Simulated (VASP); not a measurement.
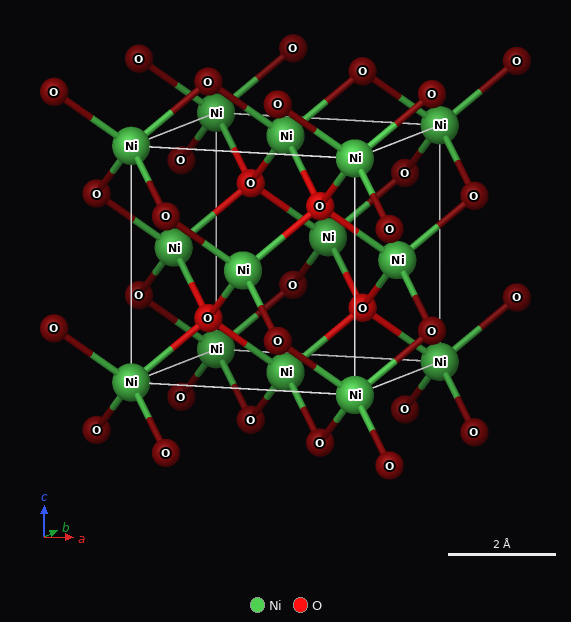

Figure 1. The input geometry (ball-and-stick view of the cell 4 times as large as that of the calculation, set on its symmetry axes, seen slightly off an axis; neighbours outside the cell are drawn fainter). Near neighbours in the crystal (not all of them lie inside the picture): Ni has 4 O at 1.94 Å; O has 4 Ni at 1.94 Å.

# Optical-spectrum calculation, with input and output: NiO (part 1 of 4)

System: NiO (F-43m, 2 atoms in the cell).
Method: Kohn-Sham DFT of a periodic cell, PBE, VASP PAW PBE potentials, recommended, spin-polarised (VASP 6.6.1).

The structure was built on a prototype by a generator; it need not be a known phase.

**INCAR**
```
PREC = Accurate ; ENCUT = 520
EDIFF = 1E-6 ; ISMEAR = 0
SIGMA = 0.02 ; LREAL = False
LASPH = True ; NELM = 150
ALGO = Normal ; ISIF = 2
LWAVE = False ; LCHARG = False
ISPIN = 2 ; MAGMOM = 1 0
LORBIT = 11 ; LMAXMIX = 4
GGA = PE ; LOPTICS = True
NBANDS = 40 ; NEDOS = 2000
CSHIFT = 0.1
```

**KPOINTS**
```
Automatic mesh
0
Gamma
  10 10 10
```

**POSCAR**
```
NiO
1.0
    0.0000000000      2.2406300000      2.2406300000
    2.2406300000      0.0000000000      2.2406300000
    2.2406300000      2.2406300000      0.0000000000
Ni O
1 1
Direct
    0.0000000000      0.0000000000      0.0000000000
    0.7500000000      0.7500000000      0.7500000000
```

Run on 1 thread of Intel Xeon (Granite Rapids), 96 GiB of memory available, shared host.

Launched with:
```bash
cat potpaw_PBE.64/Ni/POTCAR potpaw_PBE.64/O/POTCAR > POTCAR
mpirun -np 1 vasp_std > vasp.out
```

**OSZICAR**
```
N       E                     dE             d eps       ncg     rms          rms(c)
DAV:   1     0.106221723613E+03    0.10622E+03   -0.50542E+03  8528   0.470E+02
DAV:   2    -0.537862401010E+01   -0.11160E+03   -0.95312E+02  7760   0.150E+02
DAV:   3    -0.142368023851E+02   -0.88582E+01   -0.83034E+01  9336   0.384E+01
DAV:   4    -0.143227869919E+02   -0.85985E-01   -0.85826E-01  8752   0.373E+00
DAV:   5    -0.143230062805E+02   -0.21929E-03   -0.21929E-03  9152   0.183E-01    0.177E+01
DAV:   6    -0.139302881407E+02    0.39272E+00   -0.15123E+01  9664   0.349E+01    0.237E+01
DAV:   7    -0.116531904125E+02    0.22771E+01   -0.76192E+00  8840   0.283E+01    0.707E+00
DAV:   8    -0.115996006205E+02    0.53590E-01   -0.13154E-01  9368   0.310E+00    0.347E+00
DAV:   9    -0.115936538838E+02    0.59467E-02   -0.30346E-02 10440   0.149E+00    0.120E+00
DAV:  10    -0.115939827646E+02   -0.32888E-03   -0.43558E-03  9376   0.612E-01    0.305E-01
DAV:  11    -0.115934426006E+02    0.54016E-03   -0.21498E-03  9480   0.409E-01    0.688E-02
DAV:  12    -0.115934781916E+02   -0.35591E-04   -0.16523E-04  8656   0.576E-02    0.421E-02
DAV:  13    -0.115935091331E+02   -0.30941E-04   -0.23614E-05  9160   0.362E-02    0.259E-02
DAV:  14    -0.115935068156E+02    0.23175E-05   -0.69575E-06  9240   0.233E-02    0.122E-02
DAV:  15    -0.115935074119E+02   -0.59629E-06   -0.10660E-06  8576   0.710E-03
   1 F= -.11593507E+02 E0= -.11593169E+02  d E =-.675885E-03  mag=     1.9359
 imaginary and real dielectric function
```

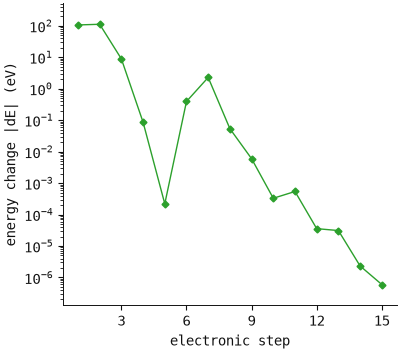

Figure 2. Convergence of the self-consistent field: energy change |dE| against the electronic step. It takes 15 electronic steps. The density is held fixed in the first few steps, and dE rises again when its update begins.

**Parts of OUTCAR**
```
PREC = Accurate
   ENCUT = 520
   EDIFF = 1E-6
   ISMEAR = 0
   LREAL = False
   LASPH = True
   NELM = 150
   ISIF = 2
   ISPIN = 2
   LORBIT = 11
   GGA = PE

 ion  position               nearest neighbor table
   1  0.000  0.000  0.000-   2 1.94   2 1.94   2 1.94   2 1.94
   2  0.750  0.750  0.750-   1 1.94   1 1.94   1 1.94   1 1.94

  LATTYP: Found a face centered cubic cell.
 ALAT       =     4.4812600000

  Lattice vectors:

 A1 = (   0.0000000000,   2.2406300000,   2.2406300000)
 A2 = (   2.2406300000,   0.0000000000,   2.2406300000)
 A3 = (   2.2406300000,   2.2406300000,   0.0000000000)

Analysis of symmetry for initial positions (statically):
=====================================================================
 Subroutine PRICEL returns:
 Original cell was already a primitive cell.

 Routine SETGRP: Setting up the symmetry group for a
 face centered cubic supercell.

 Subroutine GETGRP returns: Found 24 space group operations
 (whereof 24 operations were pure point group operations)
 out of a pool of 48 trial point group operations.

The static configuration has the point symmetry T_d .

Analysis of symmetry for dynamics (positions and initial velocities):
=====================================================================
 Subroutine PRICEL returns:
 Original cell was already a primitive cell.

 Routine SETGRP: Setting up the symmetry group for a
 face centered cubic supercell.

 Subroutine GETGRP returns: Found 24 space group operations
 (whereof 24 operations were pure point group operations)
 out of a pool of 48 trial point group operations.

The dynamic configuration has the point symmetry T_d .

Analysis of structural, dynamic, and magnetic symmetry:
=====================================================================
 Subroutine PRICEL returns:
 Original cell was already a primitive cell.

 Routine SETGRP: Setting up the symmetry group for a
 face centered cubic supercell.

 Subroutine GETGRP returns: Found 24 space group operations
 (whereof 24 operations were pure point group operations)
 out of a pool of 48 trial point group operations.

The overall configuration has the point symmetry T_d .

 Subroutine INISYM returns: Found 24 space group operations
 (whereof 24 operations are pure point group operations),
 and found     1 'primitive' translations

----------------------------------------------------------------------------------------

                                     Primitive cell

  volume of cell :      22.4978

  direct lattice vectors                    reciprocal lattice vectors
     0.000000000  2.240630000  2.240630000    -0.223151524  0.223151524  0.223151524
     2.240630000  0.000000000  2.240630000     0.223151524 -0.223151524  0.223151524
     2.240630000  2.240630000  0.000000000     0.223151524  0.223151524 -0.223151524

  length of vectors
     3.168729334  3.168729334  3.168729334     0.386509778  0.386509778  0.386509778

  position of ions in fractional coordinates (direct lattice)
     0.000000000  0.000000000  0.000000000
     0.750000000  0.750000000  0.750000000

  ion indices of the primitive-cell ions
   primitive index   ion index
                 1           1
                 2           2

----------------------------------------------------------------------------------------

 KPOINTS: Automatic mesh

Automatic generation of k-mesh.
 Grid dimensions read from file:
 generate k-points for:   10   10   10

 Generating k-lattice:

  Cartesian coordinates                     Fractional coordinates (reciprocal lattice)
    -0.022315152  0.022315152  0.022315152     0.100000000  0.000000000  0.000000000
     0.022315152 -0.022315152  0.022315152     0.000000000  0.100000000  0.000000000
     0.022315152  0.022315152 -0.022315152     0.000000000  0.000000000  0.100000000

  Length of vectors
     0.038650978  0.038650978  0.038650978

  Shift w.r.t. Gamma in fractional coordinates (k-lattice)
     0.000000000  0.000000000  0.000000000

 Subroutine IBZKPT returns following result:
 ===========================================

 Found     47 irreducible k-points:

 Following reciprocal coordinates:
            Coordinates               Weight
  0.000000  0.000000  0.000000      1.000000
  0.100000  0.000000  0.000000      8.000000
  0.200000  0.000000  0.000000      8.000000
  0.300000  0.000000  0.000000      8.000000
  0.400000  0.000000  0.000000      8.000000
  0.500000  0.000000  0.000000      4.000000
  0.100000  0.100000  0.000000      6.000000
  0.200000  0.100000  0.000000     24.000000
  0.300000  0.100000  0.000000     24.000000
  0.400000  0.100000  0.000000     24.000000
  0.500000  0.100000  0.000000     24.000000
 -0.400000  0.100000  0.000000     24.000000
 -0.300000  0.100000  0.000000     24.000000
 -0.200000  0.100000  0.000000     24.000000
 -0.100000  0.100000  0.000000     12.000000
  0.200000  0.200000  0.000000      6.000000
  0.300000  0.200000  0.000000     24.000000
  0.400000  0.200000  0.000000     24.000000
  0.500000  0.200000  0.000000     24.000000
 -0.400000  0.200000  0.000000     24.000000
 -0.300000  0.200000  0.000000     24.000000
 -0.200000  0.200000  0.000000     12.000000
  0.300000  0.300000  0.000000      6.000000
  0.400000  0.300000  0.000000     24.000000
 [... further k-points ...]
   k-points           NKPTS =     47   k-points in BZ     NKDIM =     47   number of bands    NBANDS=     40
   number of dos      NEDOS =   2000   number of ions     NIONS =      2
   total plane-waves  NPLWV =  13824
   dimension x,y,z NGX =    24 NGY =   24 NGZ =   24
   dimension x,y,z NGXF=    48 NGYF=   48 NGZF=   48
   ions per type =               1   1
   NGX,Y,Z   is equivalent  to a cutoff of  12.59, 12.59, 12.59 a.u.
   NGXF,Y,Z  is equivalent  to a cutoff of  25.18, 25.18, 25.18 a.u.
 SYSTEM =  unknown system
   PREC   = accura    normal or accurate (medium, high low for compatibility)
   ISTART =      0    job   : 0-new  1-cont  2-samecut
   ICHARG =      2    charge: 1-file 2-atom 10-const
   ISPIN  =      2    spin polarized calculation?
   LNONCOLLINEAR =      F non collinear calculations
   LSORBIT =      F    spin-orbit coupling
   LASPH  =      T    aspherical Exc in radial PAW
   ENCUT  =  520.0 eV  38.22 Ry    6.18 a.u.   5.89  5.89  5.89*2*pi/ulx,y,z
   NELM   =    150;   NELMIN=  2; NELMDL= -5     # of ELM steps
   EDIFF  = 0.1E-05   stopping-criterion for ELM
   LREAL  =      F    real-space projection
   EDIFFG = 0.1E-04   stopping-criterion for IOM
   NSW    =      0    number of steps for IOM
   IBRION =     -1    ionic relax: 0-MD 1-quasi-New 2-CG
   NFREE  =      0    steps in history (QN), initial steepest desc. (CG)
   ISIF   =      2    stress and relaxation
   ISYM   =      2    0-nonsym 1-usesym 2-fastsym
   POTIM  = 0.5000    time-step for ionic-motion
   TEBEG  =    0.0;   TEEND  =   0.0 temperature during run
   PSTRESS=    0.0 pullay stress
   NELECT =      16.0000    total number of electrons
   NUPDOWN=      -1.0000    fix difference up-down
   EMIN   =  10.00;   EMAX   =-10.00  energy-range for DOS
   EFERMI =   0.00;   METHOD = LEGACY
   ISMEAR =     0;   SIGMA  =   0.02  broadening in eV -4-tet -1-fermi 0-gaus
   EFERMI_NEDOS =   21; number of points for ismear=-14 and -15
   IALGO  =     38    algorithm
   IMIX   =      4    mixing-type and parameters
     AMIX     =   0.40;   BMIX     =  1.00
     AMIX_MAG =   1.60;   BMIX_MAG =  1.00
  volume/ion in A,a.u.               =      11.25        75.91
  Fermi-wavevector in a.u.,A,eV,Ry     =   1.461284  2.761427 29.053220  2.135351
  Thomas-Fermi vector in A             =   2.577634
   LORBIT       =     11    0 simple, 1 ext, 2 COOP (PROOUT), +10 PAW based schemes
   GGA     = PE    functional components
   LHFCALC =     F    Hartree Fock is set to
   AEXX    =    0.0000 exact exchange contribution
   IVDW    =     0    specifies the selected vdW correction
   LEPSILON=     F    determine dielectric tensor
   LRPA    =     F    only Hartree local field effects (RPA)
 spin polarized calculation
 Gauss-broadening in eV      SIGMA  =   0.02
  energy-cutoff  :      520.00
  volume of cell :       22.50
 maximum number of plane-waves:       620
   NGX = 11   NGY = 11   NGZ = 11

 number of electron      16.0000007 magnetization       1.9353945

 Free energy of the ion-electron system (eV)
  ---------------------------------------------------
  ext. energy  EPLUGINS =         0.00000000
  ---------------------------------------------------
  free energy    TOTEN  =       -11.59350741 eV

  energy without entropy =      -11.59283153  energy(sigma->0) =      -11.59316947

 E-fermi :   5.6017     XC(G=0): -11.2346     alpha+bet :-11.2899

 val. band max:        5.6010209266   @ k =   0.5000   0.4000   0.0000
 cond. band min:       5.6042725251   @ k =   0.4000   0.2000   0.1000
 fundamental gap:      0.0032515986
 Fermi energy:         5.6016501958

 spin component 1

 k-point     1 :       0.0000    0.0000    0.0000
  band No.  band energies     occupation
      1     -14.3658      1.00000
      2      -0.4010      1.00000
      3      -0.4010      1.00000
      4      -0.4010      1.00000
      5       3.1645      1.00000
      6       3.1645      1.00000
      7       5.7483      0.00000
      8       5.7483      0.00000
      9       5.7483      0.00000
     10       6.0336      0.00000
     11      19.8720      0.00000
     12      19.8720      0.00000
     13      19.8720      0.00000
     14      26.2965      0.00000
     15      26.2965      0.00000
     16      26.2965      0.00000
     17      26.4218      0.00000
     18      28.6340      0.00000
     19      28.6340      0.00000
     20      31.2651      0.00000

 k-point     2 :       0.1000    0.0000    0.0000
  band No.  band energies     occupation
      1     -14.3059      1.00000
      2      -0.5449      1.00000
      3      -0.3651      1.00000
      4      -0.3651      1.00000
      5       3.1462      1.00000
      6       3.1462      1.00000
      7       5.2853      1.00000
      8       5.6883      0.00000
      9       5.6884      0.00000
     10       6.6858      0.00000
     11      18.9022      0.00000
     12      19.9604      0.00000
     13      19.9604      0.00000
     14      25.0907      0.00000
     15      25.5585      0.00000
     16      25.5585      0.00000
     17      28.4390      0.00000
     18      29.8329      0.00000
     19      29.8329      0.00000
     20      32.4358      0.00000

 k-point     3 :       0.2000    0.0000    0.0000
  band No.  band energies     occupation
      1     -14.1469      1.00000
      2      -0.8525      1.00000
      3      -0.2733      1.00000
      4      -0.2733      1.00000
      5       3.1164      1.00000
      6       3.1164      1.00000
      7       4.6251      1.00000
      8       5.5184      1.00000
      9       5.5184      1.00000
     10       7.8198      0.00000
     11      17.0432      0.00000
     12      20.0357      0.00000
     13      20.0357      0.00000
     14      24.2432      0.00000
     15      24.9987      0.00000
     16      24.9987      0.00000
     17      30.9269      0.00000
     18      31.7731      0.00000
     19      31.7731      0.00000
     20      35.4003      0.00000

 k-point     4 :       0.3000    0.0000    0.0000
  band No.  band energies     occupation
      1     -13.9452      1.00000
      2      -1.1232      1.00000
      3      -0.1666      1.00000
      4      -0.1666      1.00000
      5       3.1254      1.00000
      6       3.1254      1.00000
      7       3.8798      1.00000
      8       5.2742      1.00000
      9       5.2742      1.00000
     10       9.1974      0.00000
     11      15.2560      0.00000
     12      19.8294      0.00000
     13      19.8294      0.00000
     14      23.7023      0.00000
     15      25.4411      0.00000
     16      25.4411      0.00000
     17      32.2981      0.00000
     18      33.1101      0.00000
     19      33.1101      0.00000
     20      36.6089      0.00000

 k-point     5 :       0.4000    0.0000    0.0000
  band No.  band energies     occupation
      1     -13.7772      1.00000
      2      -1.2642      1.00000
      3      -0.0879      1.00000
      4      -0.0879      1.00000
      5       3.1858      1.00000
      6       3.1858      1.00000
      7       3.2572      1.00000
      8       5.0348      1.00000
      9       5.0348      1.00000
     10      10.5848      0.00000
     11      13.7732      0.00000
     12      19.5153      0.00000
     13      19.5153      0.00000
     14      23.4275      0.00000
     15      26.5319      0.00000
     16      26.5319      0.00000
     17      31.7793      0.00000
     18      32.9012      0.00000
     19      32.9012      0.00000
     20      38.9177      0.00000

 [... the levels of 18 k-points are left out ...]

 k-point    24 :       0.4000    0.3000    0.0000
  band No.  band energies     occupation
      1     -13.6846      1.00000
      2      -1.3225      1.00000
      3       0.1307      1.00000
      4       0.1738      1.00000
      5       2.6043      1.00000
      6       3.3615      1.00000
      7       3.8445      1.00000
      8       4.2664      1.00000
      9       4.4981      1.00000
     10      10.3995      0.00000
     11      16.0332      0.00000
     12      17.0562      0.00000
     13      19.8140      0.00000
     14      20.3900      0.00000
     15      28.9270      0.00000
     16      30.2446      0.00000
     17      32.8113      0.00000
     18      34.5168      0.00000
     19      34.9800      0.00000
     20      35.4459      0.00000

 [... further k-points ...]

 spin component 2

 k-point     1 :       0.0000    0.0000    0.0000
  band No.  band energies     occupation
      1     -13.7540      1.00000
      2       0.6164      1.00000
      3       0.6164      1.00000
      4       0.6164      1.00000
      5       4.2328      1.00000
      6       4.2328      1.00000
      7       6.3394      0.00000
      8       7.3676      0.00000
      9       7.3676      0.00000
     10       7.3676      0.00000
     11      20.1334      0.00000
     12      20.1334      0.00000
     13      20.1334      0.00000
     14      26.5571      0.00000
     15      26.5737      0.00000
     16      26.5737      0.00000
     17      26.5737      0.00000
     18      28.8835      0.00000
     19      28.8836      0.00000
     20      31.3950      0.00000

 k-point     2 :       0.1000    0.0000    0.0000
  band No.  band energies     occupation
      1     -13.6901      1.00000
      2       0.4005      1.00000
      3       0.6454      1.00000
      4       0.6454      1.00000
      5       4.2223      1.00000
      6       4.2223      1.00000
      7       6.5205      0.00000
      8       7.3025      0.00000
      9       7.3025      0.00000
     10       7.4327      0.00000
     11      19.1679      0.00000
     12      20.2344      0.00000
     13      20.2344      0.00000
     14      25.2809      0.00000
     15      25.8166      0.00000
     16      25.8166      0.00000
     17      28.6724      0.00000
     18      30.1010      0.00000
     19      30.1010      0.00000
     20      32.5722      0.00000

 k-point     3 :       0.2000    0.0000    0.0000
  band No.  band energies     occupation
      1     -13.5198      1.00000
      2      -0.0578      1.00000
      3       0.7163      1.00000
      4       0.7163      1.00000
      5       4.2181      1.00000
      6       4.2181      1.00000
      7       6.2609      0.00000
      8       7.1168      0.00000
      9       7.1168      0.00000
     10       8.2747      0.00000
     11      17.3242      0.00000
     12      20.3392      0.00000
     13      20.3392      0.00000
     14      24.4516      0.00000
     15      25.2396      0.00000
     16      25.2397      0.00000
     17      31.1752      0.00000
     18      32.0693      0.00000
     19      32.0694      0.00000
     20      35.5769      0.00000
```

Time and hardware: the VASP run behind this (2 atoms in its input) took 28 s (wall time) on one MPI rank of Intel Xeon 6975P-C (Granite Rapids). The machine was shared with other jobs, which can slow a run.
